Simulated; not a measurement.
Run report: GeH5, molecular dynamics (part 1 of 4)

- system: GeH5, multiplicity 2
- method: UKS PBE-D4/def2-SVP

It belongs to a series of runs on one base structure; here: dynamics from the highest image of the converged band.

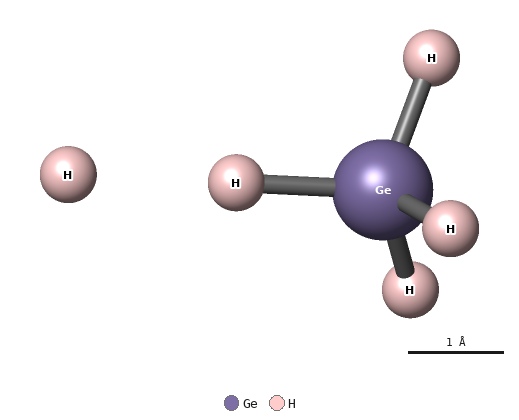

Fig. 1: The structure as given in the input (ball-and-stick view, seen at a tilt). Sticks mark near contacts. Bond lengths as drawn: Ge–H 1.55 to 1.56 Å.

Input file
```yaml
crystal:
  periodic: [false, false, false]
  atoms:
    - { symbol: Ge, position_ang: [0.000364, 0.0, -0.06081] }
    - { symbol: H, position_ang: [0.000194, 0.0, 1.501963] }
    - { symbol: H, position_ang: [1.460942, 0.0, -0.575122] }
    - { symbol: H, position_ang: [-0.729888, 1.264847, -0.575283] }
    - { symbol: H, position_ang: [-0.729888, -1.264847, -0.575283] }
    - { symbol: H, position_ang: [-0.000125, 0.0, 3.295935] }
magnetization:
  spin_polarized: true
  initial_magnetization: 1
basis:
  gaussian: { orbitals: def2-SVP }
hamiltonian:
  xc: pbe
  dispersion: d4
md:
  timestep: 0.5
  n_steps: 200
  ensemble: nve
  temperature: 100.0
  initial_velocities: maxwell_boltzmann
  seed: 4186
```

Machine: 1 thread of Arm Neoverse V1, 24 GiB of memory available, shared host.

Run as:
```bash
dft run input.yaml --threads 1 --pin off --max-ram 2048MiB --backend cpu --events-out ev --progress --plain --runs-dir out
```

Output
```
Engine: dft, aarch64-unknown-linux-gnu
Functional definition: PBE
  parameter kappa = 0.804
  parameter beta = 0.06672455060314922
  exchange = pbe_x(kappa = kappa, mu = beta*pi^2/3)
  correlation = pbe_c(beta = beta)
641 factors; their error is unknown
mean field evaluation 1: about -56579.6341 eV, gradient 1.5e1 eV
mean field evaluation 2: about -56580.0159 eV, gradient 1.5e1 eV
mean field evaluation 4: about -56580.4123 eV, gradient 3.4e-1 eV
mean field evaluation 8: about -56580.3796 eV, gradient 2.1e-3 eV
mean field -56580.37962724 eV, -2079.2905997424 hartree, gradient 4.9e-6 eV, S^2 0.750994; 0 other end points of the search recorded, 0 dependent functions left out
the calculation of the forces begins
reference -56580.37966421 eV, -2079.2906011009 hartree; 19, 18 occupied and 38, 39 virtual orbitals, 641 factors
md step     0: t =     0.00 fs  T =   100.0 K  F+E_penalty+E_count = -56580.43701044 eV  E_kin = 0.051704 eV  conserved = -56580.38530644 eV  (27 SCF iters)
these checks for a lower state are left out or cut short: starts, cluster_reference, orbital_swaps, neighbouring_geometries, increment
641 factors; their error is unknown
mean field evaluation 16: about -56580.4124 eV, gradient 2.0e-1 eV
mean field -56580.37920156 eV, -2079.2905840989 hartree, gradient 1.1e-5 eV, S^2 0.751012; 0 other end points of the search recorded, 0 dependent functions left out
the calculation of the forces begins
reference -56580.37923853 eV, -2079.2905854576 hartree; 19, 18 occupied and 38, 39 virtual orbitals, 641 factors
md step     1: t =     0.50 fs  T =    99.1 K  F+E_penalty+E_count = -56580.43656716 eV  E_kin = 0.051263 eV  conserved = -56580.38530433 eV  (23 SCF iters)
[... from here on the SCF iterations and repeated set-up lines of each step are left out, up to the last step ...]
md step     2: t =     1.00 fs  T =    96.6 K  F+E_penalty+E_count = -56580.43524678 eV  E_kin = 0.049949 eV  conserved = -56580.38529735 eV  (22 SCF iters)
md step     3: t =     1.50 fs  T =    92.6 K  F+E_penalty+E_count = -56580.43315907 eV  E_kin = 0.047872 eV  conserved = -56580.38528674 eV  (23 SCF iters)
md step     4: t =     2.00 fs  T =    87.4 K  F+E_penalty+E_count = -56580.43047359 eV  E_kin = 0.045200 eV  conserved = -56580.38527387 eV  (23 SCF iters)
md step     5: t =     2.50 fs  T =    81.5 K  F+E_penalty+E_count = -56580.42739840 eV  E_kin = 0.042138 eV  conserved = -56580.38525992 eV  (22 SCF iters)
md step     6: t =     3.00 fs  T =    75.3 K  F+E_penalty+E_count = -56580.42415684 eV  E_kin = 0.038910 eV  conserved = -56580.38524674 eV  (21 SCF iters)
md step     7: t =     3.50 fs  T =    69.1 K  F+E_penalty+E_count = -56580.42096206 eV  E_kin = 0.035727 eV  conserved = -56580.38523550 eV  (22 SCF iters)
md step     8: t =     4.00 fs  T =    63.4 K  F+E_penalty+E_count = -56580.41799606 eV  E_kin = 0.032769 eV  conserved = -56580.38522713 eV  (20 SCF iters)
md step     9: t =     4.50 fs  T =    58.4 K  F+E_penalty+E_count = -56580.41539339 eV  E_kin = 0.030171 eV  conserved = -56580.38522237 eV  (20 SCF iters)
md step    10: t =     5.00 fs  T =    54.2 K  F+E_penalty+E_count = -56580.41323064 eV  E_kin = 0.028009 eV  conserved = -56580.38522140 eV  (20 SCF iters)
md step    11: t =     5.50 fs  T =    50.9 K  F+E_penalty+E_count = -56580.41152366 eV  E_kin = 0.026300 eV  conserved = -56580.38522379 eV  (23 SCF iters)
md step    12: t =     6.00 fs  T =    48.4 K  F+E_penalty+E_count = -56580.41023272 eV  E_kin = 0.025004 eV  conserved = -56580.38522910 eV  (23 SCF iters)
md step    13: t =     6.50 fs  T =    46.5 K  F+E_penalty+E_count = -56580.40927270 eV  E_kin = 0.024037 eV  conserved = -56580.38523585 eV  (23 SCF iters)
md step    14: t =     7.00 fs  T =    45.0 K  F+E_penalty+E_count = -56580.40853190 eV  E_kin = 0.023289 eV  conserved = -56580.38524340 eV  (23 SCF iters)
md step    15: t =     7.50 fs  T =    43.8 K  F+E_penalty+E_count = -56580.40789057 eV  E_kin = 0.022640 eV  conserved = -56580.38525017 eV  (23 SCF iters)
md step    16: t =     8.00 fs  T =    42.5 K  F+E_penalty+E_count = -56580.40724345 eV  E_kin = 0.021989 eV  conserved = -56580.38525472 eV  (23 SCF iters)
md step    17: t =     8.50 fs  T =    41.1 K  F+E_penalty+E_count = -56580.40651988 eV  E_kin = 0.021264 eV  conserved = -56580.38525622 eV  (23 SCF iters)
md step    18: t =     9.00 fs  T =    39.5 K  F+E_penalty+E_count = -56580.40569849 eV  E_kin = 0.020444 eV  conserved = -56580.38525409 eV  (24 SCF iters)
md step    19: t =     9.50 fs  T =    37.8 K  F+E_penalty+E_count = -56580.40481511 eV  E_kin = 0.019567 eV  conserved = -56580.38524827 eV  (24 SCF iters)
md step    20: t =    10.00 fs  T =    36.2 K  F+E_penalty+E_count = -56580.40396190 eV  E_kin = 0.018722 eV  conserved = -56580.38523976 eV  (23 SCF iters)
md step    21: t =    10.50 fs  T =    34.9 K  F+E_penalty+E_count = -56580.40327533 eV  E_kin = 0.018046 eV  conserved = -56580.38522969 eV  (23 SCF iters)
md step    22: t =    11.00 fs  T =    34.2 K  F+E_penalty+E_count = -56580.40291673 eV  E_kin = 0.017697 eV  conserved = -56580.38521961 eV  (23 SCF iters)
md step    23: t =    11.50 fs  T =    34.5 K  F+E_penalty+E_count = -56580.40304645 eV  E_kin = 0.017835 eV  conserved = -56580.38521135 eV  (25 SCF iters)
md step    24: t =    12.00 fs  T =    36.0 K  F+E_penalty+E_count = -56580.40379569 eV  E_kin = 0.018589 eV  conserved = -56580.38520650 eV  (23 SCF iters)
md step    25: t =    12.50 fs  T =    38.7 K  F+E_penalty+E_count = -56580.40524117 eV  E_kin = 0.020035 eV  conserved = -56580.38520628 eV  (20 SCF iters)
md step    26: t =    13.00 fs  T =    42.9 K  F+E_penalty+E_count = -56580.40738702 eV  E_kin = 0.022176 eV  conserved = -56580.38521114 eV  (19 SCF iters)
md step    27: t =    13.50 fs  T =    48.2 K  F+E_penalty+E_count = -56580.41015740 eV  E_kin = 0.024937 eV  conserved = -56580.38522075 eV  (20 SCF iters)
md step    28: t =    14.00 fs  T =    54.5 K  F+E_penalty+E_count = -56580.41340132 eV  E_kin = 0.028167 eV  conserved = -56580.38523407 eV  (20 SCF iters)
md step    29: t =    14.50 fs  T =    61.2 K  F+E_penalty+E_count = -56580.41690921 eV  E_kin = 0.031660 eV  conserved = -56580.38524951 eV  (20 SCF iters)
md step    30: t =    15.00 fs  T =    68.0 K  F+E_penalty+E_count = -56580.42043832 eV  E_kin = 0.035173 eV  conserved = -56580.38526514 eV  (20 SCF iters)
md step    31: t =    15.50 fs  T =    74.4 K  F+E_penalty+E_count = -56580.42374286 eV  E_kin = 0.038464 eV  conserved = -56580.38527902 eV  (21 SCF iters)
md step    32: t =    16.00 fs  T =    79.9 K  F+E_penalty+E_count = -56580.42660386 eV  E_kin = 0.041314 eV  conserved = -56580.38528955 eV  (21 SCF iters)
md step    33: t =    16.50 fs  T =    84.2 K  F+E_penalty+E_count = -56580.42885405 eV  E_kin = 0.043558 eV  conserved = -56580.38529577 eV  (23 SCF iters)
md step    34: t =    17.00 fs  T =    87.2 K  F+E_penalty+E_count = -56580.43039426 eV  E_kin = 0.045097 eV  conserved = -56580.38529714 eV  (23 SCF iters)
md step    35: t =    17.50 fs  T =    88.8 K  F+E_penalty+E_count = -56580.43120019 eV  E_kin = 0.045906 eV  conserved = -56580.38529416 eV  (23 SCF iters)
md step    36: t =    18.00 fs  T =    89.0 K  F+E_penalty+E_count = -56580.43131790 eV  E_kin = 0.046030 eV  conserved = -56580.38528797 eV  (22 SCF iters)
md step    37: t =    18.50 fs  T =    88.1 K  F+E_penalty+E_count = -56580.43084987 eV  E_kin = 0.045571 eV  conserved = -56580.38527923 eV  (23 SCF iters)
md step    38: t =    19.00 fs  T =    86.4 K  F+E_penalty+E_count = -56580.42993702 eV  E_kin = 0.044668 eV  conserved = -56580.38526938 eV  (23 SCF iters)
md step    39: t =    19.50 fs  T =    84.1 K  F+E_penalty+E_count = -56580.42873595 eV  E_kin = 0.043476 eV  conserved = -56580.38526016 eV  (22 SCF iters)
md step    40: t =    20.00 fs  T =    81.5 K  F+E_penalty+E_count = -56580.42739554 eV  E_kin = 0.042143 eV  conserved = -56580.38525248 eV  (20 SCF iters)
md step    41: t =    20.50 fs  T =    78.9 K  F+E_penalty+E_count = -56580.42603879 eV  E_kin = 0.040791 eV  conserved = -56580.38524740 eV  (20 SCF iters)
md step    42: t =    21.00 fs  T =    76.4 K  F+E_penalty+E_count = -56580.42474798 eV  E_kin = 0.039503 eV  conserved = -56580.38524514 eV  (19 SCF iters)
md step    43: t =    21.50 fs  T =    74.1 K  F+E_penalty+E_count = -56580.42355815 eV  E_kin = 0.038312 eV  conserved = -56580.38524603 eV  (20 SCF iters)
md step    44: t =    22.00 fs  T =    72.0 K  F+E_penalty+E_count = -56580.42245620 eV  E_kin = 0.037207 eV  conserved = -56580.38524947 eV  (20 SCF iters)
md step    45: t =    22.50 fs  T =    69.9 K  F+E_penalty+E_count = -56580.42138827 eV  E_kin = 0.036134 eV  conserved = -56580.38525434 eV  (20 SCF iters)
md step    46: t =    23.00 fs  T =    67.7 K  F+E_penalty+E_count = -56580.42027390 eV  E_kin = 0.035014 eV  conserved = -56580.38526016 eV  (22 SCF iters)
md step    47: t =    23.50 fs  T =    65.3 K  F+E_penalty+E_count = -56580.41902137 eV  E_kin = 0.033756 eV  conserved = -56580.38526542 eV  (25 SCF iters)
md step    48: t =    24.00 fs  T =    62.4 K  F+E_penalty+E_count = -56580.41754798 eV  E_kin = 0.032279 eV  conserved = -56580.38526907 eV  (22 SCF iters)
md step    49: t =    24.50 fs  T =    59.0 K  F+E_penalty+E_count = -56580.41579786 eV  E_kin = 0.030528 eV  conserved = -56580.38527001 eV  (23 SCF iters)
md step    50: t =    25.00 fs  T =    55.1 K  F+E_penalty+E_count = -56580.41375718 eV  E_kin = 0.028489 eV  conserved = -56580.38526777 eV  (22 SCF iters)
md step    51: t =    25.50 fs  T =    50.7 K  F+E_penalty+E_count = -56580.41146298 eV  E_kin = 0.026201 eV  conserved = -56580.38526223 eV  (22 SCF iters)
md step    52: t =    26.00 fs  T =    45.9 K  F+E_penalty+E_count = -56580.40900484 eV  E_kin = 0.023751 eV  conserved = -56580.38525379 eV  (22 SCF iters)
md step    53: t =    26.50 fs  T =    41.1 K  F+E_penalty+E_count = -56580.40651833 eV  E_kin = 0.021275 eV  conserved = -56580.38524314 eV  (22 SCF iters)
md step    54: t =    27.00 fs  T =    36.6 K  F+E_penalty+E_count = -56580.40417202 eV  E_kin = 0.018940 eV  conserved = -56580.38523187 eV  (22 SCF iters)
md step    55: t =    27.50 fs  T =    32.7 K  F+E_penalty+E_count = -56580.40214679 eV  E_kin = 0.016926 eV  conserved = -56580.38522112 eV  (22 SCF iters)
md step    56: t =    28.00 fs  T =    29.8 K  F+E_penalty+E_count = -56580.40061448 eV  E_kin = 0.015402 eV  conserved = -56580.38521234 eV  (22 SCF iters)
md step    57: t =    28.50 fs  T =    28.1 K  F+E_penalty+E_count = -56580.39971552 eV  E_kin = 0.014509 eV  conserved = -56580.38520667 eV  (22 SCF iters)
md step    58: t =    29.00 fs  T =    27.7 K  F+E_penalty+E_count = -56580.39954060 eV  E_kin = 0.014336 eV  conserved = -56580.38520488 eV  (22 SCF iters)
md step    59: t =    29.50 fs  T =    28.8 K  F+E_penalty+E_count = -56580.40011854 eV  E_kin = 0.014911 eV  conserved = -56580.38520723 eV  (22 SCF iters)
md step    60: t =    30.00 fs  T =    31.3 K  F+E_penalty+E_count = -56580.40141222 eV  E_kin = 0.016199 eV  conserved = -56580.38521346 eV  (20 SCF iters)
md step    61: t =    30.50 fs  T =    35.0 K  F+E_penalty+E_count = -56580.40332301 eV  E_kin = 0.018100 eV  conserved = -56580.38522280 eV  (20 SCF iters)
md step    62: t =    31.00 fs  T =    39.6 K  F+E_penalty+E_count = -56580.40570317 eV  E_kin = 0.020469 eV  conserved = -56580.38523406 eV  (20 SCF iters)
md step    63: t =    31.50 fs  T =    44.7 K  F+E_penalty+E_count = -56580.40837433 eV  E_kin = 0.023128 eV  conserved = -56580.38524588 eV  (20 SCF iters)
md step    64: t =    32.00 fs  T =    50.1 K  F+E_penalty+E_count = -56580.41114926 eV  E_kin = 0.025892 eV  conserved = -56580.38525688 eV  (20 SCF iters)
md step    65: t =    32.50 fs  T =    55.3 K  F+E_penalty+E_count = -56580.41385386 eV  E_kin = 0.028588 eV  conserved = -56580.38526582 eV  (20 SCF iters)
md step    66: t =    33.00 fs  T =    60.1 K  F+E_penalty+E_count = -56580.41634635 eV  E_kin = 0.031074 eV  conserved = -56580.38527189 eV  (20 SCF iters)
md step    67: t =    33.50 fs  T =    64.3 K  F+E_penalty+E_count = -56580.41853079 eV  E_kin = 0.033256 eV  conserved = -56580.38527491 eV  (19 SCF iters)
md step    68: t =    34.00 fs  T =    67.9 K  F+E_penalty+E_count = -56580.42036252 eV  E_kin = 0.035088 eV  conserved = -56580.38527456 eV  (22 SCF iters)
md step    69: t =    34.50 fs  T =    70.7 K  F+E_penalty+E_count = -56580.42184746 eV  E_kin = 0.036576 eV  conserved = -56580.38527147 eV  (22 SCF iters)
md step    70: t =    35.00 fs  T =    73.0 K  F+E_penalty+E_count = -56580.42303322 eV  E_kin = 0.037766 eV  conserved = -56580.38526693 eV  (21 SCF iters)
md step    71: t =    35.50 fs  T =    74.9 K  F+E_penalty+E_count = -56580.42399401 eV  E_kin = 0.038732 eV  conserved = -56580.38526175 eV  (24 SCF iters)
md step    72: t =    36.00 fs  T =    76.5 K  F+E_penalty+E_count = -56580.42481432 eV  E_kin = 0.039557 eV  conserved = -56580.38525690 eV  (22 SCF iters)
md step    73: t =    36.50 fs  T =    78.0 K  F+E_penalty+E_count = -56580.42557180 eV  E_kin = 0.040318 eV  conserved = -56580.38525348 eV  (22 SCF iters)
md step    74: t =    37.00 fs  T =    79.4 K  F+E_penalty+E_count = -56580.42632164 eV  E_kin = 0.041070 eV  conserved = -56580.38525210 eV  (21 SCF iters)
md step    75: t =    37.50 fs  T =    80.9 K  F+E_penalty+E_count = -56580.42708630 eV  E_kin = 0.041833 eV  conserved = -56580.38525310 eV  (22 SCF iters)
md step    76: t =    38.00 fs  T =    82.4 K  F+E_penalty+E_count = -56580.42785035 eV  E_kin = 0.042594 eV  conserved = -56580.38525622 eV  (22 SCF iters)
md step    77: t =    38.50 fs  T =    83.7 K  F+E_penalty+E_count = -56580.42856235 eV  E_kin = 0.043301 eV  conserved = -56580.38526114 eV  (22 SCF iters)
md step    78: t =    39.00 fs  T =    84.9 K  F+E_penalty+E_count = -56580.42914203 eV  E_kin = 0.043875 eV  conserved = -56580.38526728 eV  (23 SCF iters)
md step    79: t =    39.50 fs  T =    85.5 K  F+E_penalty+E_count = -56580.42949223 eV  E_kin = 0.044219 eV  conserved = -56580.38527354 eV  (23 SCF iters)
md step    80: t =    40.00 fs  T =    85.6 K  F+E_penalty+E_count = -56580.42951476 eV  E_kin = 0.044236 eV  conserved = -56580.38527890 eV  (23 SCF iters)
md step    81: t =    40.50 fs  T =    84.8 K  F+E_penalty+E_count = -56580.42912636 eV  E_kin = 0.043844 eV  conserved = -56580.38528228 eV  (23 SCF iters)
md step    82: t =    41.00 fs  T =    83.1 K  F+E_penalty+E_count = -56580.42827404 eV  E_kin = 0.042991 eV  conserved = -56580.38528306 eV  (24 SCF iters)
md step    83: t =    41.50 fs  T =    80.6 K  F+E_penalty+E_count = -56580.42694596 eV  E_kin = 0.041665 eV  conserved = -56580.38528089 eV  (23 SCF iters)
md step    84: t =    42.00 fs  T =    77.2 K  F+E_penalty+E_count = -56580.42517720 eV  E_kin = 0.039902 eV  conserved = -56580.38527561 eV  (24 SCF iters)
md step    85: t =    42.50 fs  T =    73.1 K  F+E_penalty+E_count = -56580.42305011 eV  E_kin = 0.037782 eV  conserved = -56580.38526796 eV  (23 SCF iters)
md step    86: t =    43.00 fs  T =    68.5 K  F+E_penalty+E_count = -56580.42068673 eV  E_kin = 0.035428 eV  conserved = -56580.38525858 eV  (23 SCF iters)
md step    87: t =    43.50 fs  T =    63.8 K  F+E_penalty+E_count = -56580.41823727 eV  E_kin = 0.032989 eV  conserved = -56580.38524836 eV  (22 SCF iters)
md step    88: t =    44.00 fs  T =    59.2 K  F+E_penalty+E_count = -56580.41586443 eV  E_kin = 0.030626 eV  conserved = -56580.38523844 eV  (22 SCF iters)
md step    89: t =    44.50 fs  T =    55.1 K  F+E_penalty+E_count = -56580.41372588 eV  E_kin = 0.028496 eV  conserved = -56580.38522990 eV  (21 SCF iters)
md step    90: t =    45.00 fs  T =    51.7 K  F+E_penalty+E_count = -56580.41195734 eV  E_kin = 0.026734 eV  conserved = -56580.38522361 eV  (21 SCF iters)
md step    91: t =    45.50 fs  T =    49.2 K  F+E_penalty+E_count = -56580.41065831 eV  E_kin = 0.025438 eV  conserved = -56580.38522022 eV  (21 SCF iters)
md step    92: t =    46.00 fs  T =    47.7 K  F+E_penalty+E_count = -56580.40988224 eV  E_kin = 0.024662 eV  conserved = -56580.38522003 eV  (20 SCF iters)
md step    93: t =    46.50 fs  T =    47.2 K  F+E_penalty+E_count = -56580.40963244 eV  E_kin = 0.024410 eV  conserved = -56580.38522289 eV  (25 SCF iters)
md step    94: t =    47.00 fs  T =    47.6 K  F+E_penalty+E_count = -56580.40986444 eV  E_kin = 0.024636 eV  conserved = -56580.38522821 eV  (20 SCF iters)
md step    95: t =    47.50 fs  T =    48.9 K  F+E_penalty+E_count = -56580.41049484 eV  E_kin = 0.025260 eV  conserved = -56580.38523510 eV  (20 SCF iters)
md step    96: t =    48.00 fs  T =    50.6 K  F+E_penalty+E_count = -56580.41141544 eV  E_kin = 0.026173 eV  conserved = -56580.38524245 eV  (20 SCF iters)
md step    97: t =    48.50 fs  T =    52.7 K  F+E_penalty+E_count = -56580.41251085 eV  E_kin = 0.027262 eV  conserved = -56580.38524922 eV  (19 SCF iters)
md step    98: t =    49.00 fs  T =    55.0 K  F+E_penalty+E_count = -56580.41367600 eV  E_kin = 0.028422 eV  conserved = -56580.38525414 eV  (20 SCF iters)
md step    99: t =    49.50 fs  T =    57.2 K  F+E_penalty+E_count = -56580.41483260 eV  E_kin = 0.029576 eV  conserved = -56580.38525678 eV  (20 SCF iters)
md step   100: t =    50.00 fs  T =    59.3 K  F+E_penalty+E_count = -56580.41593881 eV  E_kin = 0.030682 eV  conserved = -56580.38525711 eV  (20 SCF iters)
md step   101: t =    50.50 fs  T =    61.4 K  F+E_penalty+E_count = -56580.41699213 eV  E_kin = 0.031737 eV  conserved = -56580.38525500 eV  (20 SCF iters)
md step   102: t =    51.00 fs  T =    63.4 K  F+E_penalty+E_count = -56580.41802655 eV  E_kin = 0.032775 eV  conserved = -56580.38525146 eV  (20 SCF iters)
md step   103: t =    51.50 fs  T =    65.5 K  F+E_penalty+E_count = -56580.41910059 eV  E_kin = 0.033854 eV  conserved = -56580.38524706 eV  (20 SCF iters)
md step   104: t =    52.00 fs  T =    67.8 K  F+E_penalty+E_count = -56580.42028361 eV  E_kin = 0.035040 eV  conserved = -56580.38524311 eV  (20 SCF iters)
md step   105: t =    52.50 fs  T =    70.4 K  F+E_penalty+E_count = -56580.42163846 eV  E_kin = 0.036398 eV  conserved = -56580.38524089 eV  (20 SCF iters)
md step   106: t =    53.00 fs  T =    73.4 K  F+E_penalty+E_count = -56580.42320482 eV  E_kin = 0.037964 eV  conserved = -56580.38524034 eV  (20 SCF iters)
md step   107: t =    53.50 fs  T =    76.9 K  F+E_penalty+E_count = -56580.42498984 eV  E_kin = 0.039747 eV  conserved = -56580.38524251 eV  (19 SCF iters)
md step   108: t =    54.00 fs  T =    80.7 K  F+E_penalty+E_count = -56580.42695926 eV  E_kin = 0.041712 eV  conserved = -56580.38524707 eV  (19 SCF iters)
```

Cost: the PBE-D4/def2-SVP dynamics run behind this (6 atoms in its input) needed 5.3 min on one thread of Arm Neoverse V1. The machine was shared with other jobs. The program was a development build.
